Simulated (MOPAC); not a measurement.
**Energy and gradient calculation, with input and output: GeH₃Br**

System: GeH₃Br.
Method: AM1, closed shell (MOPAC 23.2.5).

The geometry comes from this level: PBE0-D4/def2-TZVP.

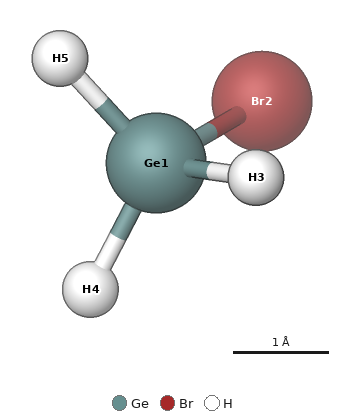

Figure 1. The input geometry (ball-and-stick view, seen at a tilt; atoms are numbered from 1 in the order of the input). Sticks mark near contacts. Bond lengths as drawn: Br–Ge 2.31 Å and Ge–H 1.53 Å.

### The input (calc.mop)
```
GRADIENTS SHIFT=0 ITRY=200 1SCF DISP PL AM1 AUX(PRECISION=9) THREADS=1

[GeH3][Br]
Ge 0.139040 1 0.013690 1 -0.129150 1
Br -1.548450 1 -0.152490 1 1.438270 1
H 0.128210 1 1.452190 1 -0.655100 1
H -0.172230 1 -0.995930 1 -1.238090 1
H 1.453450 1 -0.317450 1 0.584070 1
```

Run on 1 thread of Arm Neoverse N1, 54 GiB of memory available, shared host.

Command:
```bash
mopac calc.mop
```

### What the program printed
```
MOPAC v23.2.5
AM1 CALCULATION RESULTS

 *  AM1        - The AM1 Hamiltonian to be used
 *  1SCF       - DO 1 SCF AND THEN STOP
 *  THREADS=1  - MULTI-THREADING NOT USED
 *  SHIFT      - A DAMPING FACTOR OF    0.00 DEFINED
 *  ITRY=      - DO A MAXIMUM OF   200 ITERATIONS FOR SCF
 *  AUX        - OUTPUT AUXILIARY INFORMATION
 *  GRADIENTS  - ALL GRADIENTS TO BE PRINTED
 *  DISP       - PRINT DISPERSION AND HYDROGEN BOND ENERGIES
 *  PL         - MONITOR CONVERGENCE IN DENSITY MATRIX
GRADIENTS SHIFT=0 ITRY=200 1SCF DISP PL AM1 AUX(PRECISION=9) THREADS=1

 [GeH3][Br]
   ATOM   CHEMICAL          X               Y               Z
  NUMBER   SYMBOL      (ANGSTROMS)     (ANGSTROMS)     (ANGSTROMS)

     1      Ge          0.13904000  *   0.01369000  *  -0.12915000  *
     2      Br         -1.54845000  *  -0.15249000  *   1.43827000  *
     3       H          0.12821000  *   1.45219000  *  -0.65510000  *
     4       H         -0.17223000  *  -0.99593000  *  -1.23809000  *
     5       H          1.45345000  *  -0.31745000  *   0.58407000  *

          CARTESIAN COORDINATES

    NO.       ATOM           X           Y           Z

     1        Ge          0.1390      0.0137     -0.1291
     2        Br         -1.5484     -0.1525      1.4383
     3         H          0.1282      1.4522     -0.6551
     4         H         -0.1722     -0.9959     -1.2381
     5         H          1.4535     -0.3175      0.5841

           Empirical Formula: H3 Ge Br  =     5 atoms

      MOLECULAR POINT GROUP   :   C3v

      RHF CALCULATION, NO. OF DOUBLY OCCUPIED LEVELS = 7

 ITERATION   1 PLS= 0.100E+01 0.000E+00 ENERGY     1023.782190 DELTAE  923.7821904
 ITERATION   2 PLS= 0.112E+01 0.000E+00 ENERGY       34.303191 DELTAE -989.4789998
 ITERATION   3 PLS= 0.143E+00 0.000E+00 ENERGY        7.798211 DELTAE  -26.5049794
 ITERATION   4 PLS= 0.726E-01 0.000E+00 ENERGY       -3.424045 DELTAE  -11.2222561
 ITERATION   5 PLS= 0.235E-01 0.000E+00 ENERGY        1.959269 DELTAE    5.3833136
 ITERATION   6 PLS= 0.146E-01 0.000E+00 ENERGY        1.832828 DELTAE   -0.1264412
 ITERATION   7 PLS= 0.104E-01 0.000E+00 ENERGY        1.194769 DELTAE   -0.6380584
 ITERATION   8 PLS= 0.353E-02 0.000E+00 ENERGY        1.647358 DELTAE    0.4525890
 ITERATION   9 PLS= 0.200E-02 0.000E+00 ENERGY        1.644758 DELTAE   -0.0025997
 ITERATION  10 PLS= 0.137E-02 0.000E+00 ENERGY        1.634212 DELTAE   -0.0105468
 ITERATION  11 PLS= 0.577E-03 0.000E+00 ENERGY        1.641169 DELTAE    0.0069579
 ITERATION  12 PLS= 0.376E-03 0.000E+00 ENERGY        1.641082 DELTAE   -0.0000873
 ITERATION  13 PLS= 0.277E-03 0.000E+00 ENERGY        1.640507 DELTAE   -0.0005749
 ITERATION  14 PLS= 0.697E-04 0.000E+00 ENERGY        1.640943 DELTAE    0.0004355

 -------------------------------------------------------------------------------
 GRADIENTS SHIFT=0 ITRY=200 1SCF DISP PL AM1 AUX(PRECISION=9) THREADS=1

 [GeH3][Br]

     1SCF WAS SPECIFIED, SO BFGS WAS NOT USED
     SCF FIELD WAS ACHIEVED

                              AM1 CALCULATION

          FINAL HEAT OF FORMATION =          1.64094 KCAL/MOL =       6.86570 KJ/MOL

          TOTAL ENERGY            =     -10998.94797 KCAL/MOL = ELECTRONIC ENERGY + CORE-CORE REPULSION
          ENERGY OF ATOMS         =      11000.58891 KCAL/MOL
                              SUM =          1.64094 KCAL/MOL
          DISPERSION ENERGY       =          0.00000 KCAL/MOL
                              SUM =          1.64094 KCAL/MOL = FINAL HEAT OF FORMATION

          TOTAL ENERGY            =       -476.95953 EV
          ELECTRONIC ENERGY       =       -833.31681 EV
          CORE-CORE REPULSION     =        356.35728 EV
          COSMO AREA              =        103.36 SQUARE ANGSTROMS
          COSMO VOLUME            =         91.24 CUBIC ANGSTROMS

          GRADIENT NORM           =         31.54653          =       14.10804 PER ATOM
          IONIZATION POTENTIAL    =         10.798432 EV
          HOMO LUMO ENERGIES (EV) =        -10.798 -1.267
          NO. OF FILLED LEVELS    =          7
          MOLECULAR WEIGHT        =        155.5177         POINT GROUP:  C3v

          MOLECULAR DIMENSIONS (Angstroms)

            Atom       Atom       Distance
            H     3   Br     2     3.12544
            H     4    H     5     2.53445
            H     4   Br     2     1.93948

          SCF CALCULATIONS        =          1

          WALL-CLOCK TIME         =      0.008 SECONDS
          COMPUTATION TIME        =      0.011 SECONDS

          LARGEST ATOMIC GRADIENTS

          Atom     Label                     Cartesian Gradients           Cartesian Coordinates       |Gradient|
                                           X          Y          Z        X          Y          Z

             1      Ge                  18.589      1.826    -17.266    0.13904    0.01369   -0.12915     25.436
             2      Br                 -10.736     -1.058      9.983   -1.54845   -0.15249    1.43827     14.699
             5       H                  -6.377      1.137     -1.474    1.45345   -0.31745    0.58407      6.643
             3       H                  -1.310     -5.623      3.270    0.12821    1.45219   -0.65510      6.635
             4       H                  -0.166      3.718      5.487   -0.17223   -0.99593   -1.23809      6.630

       FINAL  POINT  AND  DERIVATIVES

   PARAMETER     ATOM    TYPE            VALUE        GRADIENT
      1          1 Ge    CARTESIAN X     0.139040     18.589002  KCAL/ANGSTROM
      2          1 Ge    CARTESIAN Y     0.013690      1.826142  KCAL/ANGSTROM
      3          1 Ge    CARTESIAN Z    -0.129150    -17.266417  KCAL/ANGSTROM
      4          2 Br    CARTESIAN X    -1.548450    -10.735905  KCAL/ANGSTROM
      5          2 Br    CARTESIAN Y    -0.152490     -1.057934  KCAL/ANGSTROM
      6          2 Br    CARTESIAN Z     1.438270      9.983366  KCAL/ANGSTROM
      7          3  H    CARTESIAN X     0.128210     -1.310021  KCAL/ANGSTROM
      8          3  H    CARTESIAN Y     1.452190     -5.623267  KCAL/ANGSTROM
      9          3  H    CARTESIAN Z    -0.655100      3.269895  KCAL/ANGSTROM
     10          4  H    CARTESIAN X    -0.172230     -0.165744  KCAL/ANGSTROM
     11          4  H    CARTESIAN Y    -0.995930      3.718308  KCAL/ANGSTROM
     12          4  H    CARTESIAN Z    -1.238090      5.486811  KCAL/ANGSTROM
     13          5  H    CARTESIAN X     1.453450     -6.377332  KCAL/ANGSTROM
     14          5  H    CARTESIAN Y    -0.317450      1.136751  KCAL/ANGSTROM
     15          5  H    CARTESIAN Z     0.584070     -1.473656  KCAL/ANGSTROM

   ATOM   CHEMICAL          X               Y               Z
  NUMBER   SYMBOL      (ANGSTROMS)     (ANGSTROMS)     (ANGSTROMS)

     1      Ge          0.13904000  *   0.01369000  *  -0.12915000  *
     2      Br         -1.54845000  *  -0.15249000  *   1.43827000  *
     3       H          0.12821000  *   1.45219000  *  -0.65510000  *
     4       H         -0.17223000  *  -0.99593000  *  -1.23809000  *
     5       H          1.45345000  *  -0.31745000  *   0.58407000  *

                             CARTESIAN COORDINATES

   1   Ge        0.139040000     0.013690000    -0.129150000
   2   Br       -1.548450000    -0.152490000     1.438270000
   3    H        0.128210000     1.452190000    -0.655100000
   4    H       -0.172230000    -0.995930000    -1.238090000
   5    H        1.453450000    -0.317450000     0.584070000

           Empirical Formula: H3 Ge Br  =     5 atoms

      MOLECULAR POINT GROUP   :   C3v

                  EIGENVALUES
 -30.66630 -16.00663 -12.67174 -12.67169 -12.42110 -10.79844 -10.79843  -1.26708
   0.22318   0.22322   1.95271

              NET ATOMIC CHARGES AND DIPOLE CONTRIBUTIONS

  ATOM NO.   TYPE          CHARGE      No. of ELECS.   s-Pop       p-Pop
    1         Ge           0.176252        3.8237     0.93279     2.89096
    2         Br          -0.198221        7.1982     1.96764     5.23058
    3          H           0.007324        0.9927     0.99268
    4          H           0.007321        0.9927     0.99268
    5          H           0.007324        0.9927     0.99268
 DIPOLE           X         Y         Z       TOTAL
 POINT-CHG.     1.642     0.162    -1.525     2.246
 HYBRID         0.077     0.008    -0.071     0.105
 SUM            1.718     0.169    -1.596     2.351

          ATOMIC ORBITAL ELECTRON POPULATIONS

     Atom    s        px        py        pz
    1 Ge   0.93279   0.92443   1.02778   0.93875
    2 Br   1.96764   1.59229   1.99079   1.64751
    3  H   0.99268
    4  H   0.99268
    5  H   0.99268

 *                    *
 * JOB ENDED NORMALLY *
 *                    *

 TOTAL JOB TIME:             0.02 SECONDS

 == MOPAC DONE ==
```

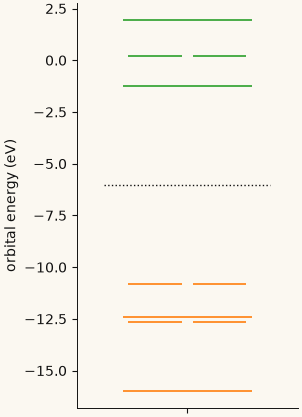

Figure 2. Orbital energies near the frontier; the dotted line parts filled from empty levels, and levels within 0.02 eV of each other stand side by side. Highest filled −10.80 eV, lowest empty −1.27 eV, 9.53 eV apart.

### Summary

- outcome: converged
- total energy: −17.527939 hartree
- dispersion energy: 0.000000 hartree
- heat of formation: 1.64 kcal/mol
- basis functions: 11
- largest force: 1.103 eV/Å
- HOMO: −10.80 eV
- LUMO: −1.27 eV
- dipole moment: 2.35 D
- peak memory: 0.12 GiB

### Remarks

MOPAC's energies along a path are heats of formation.
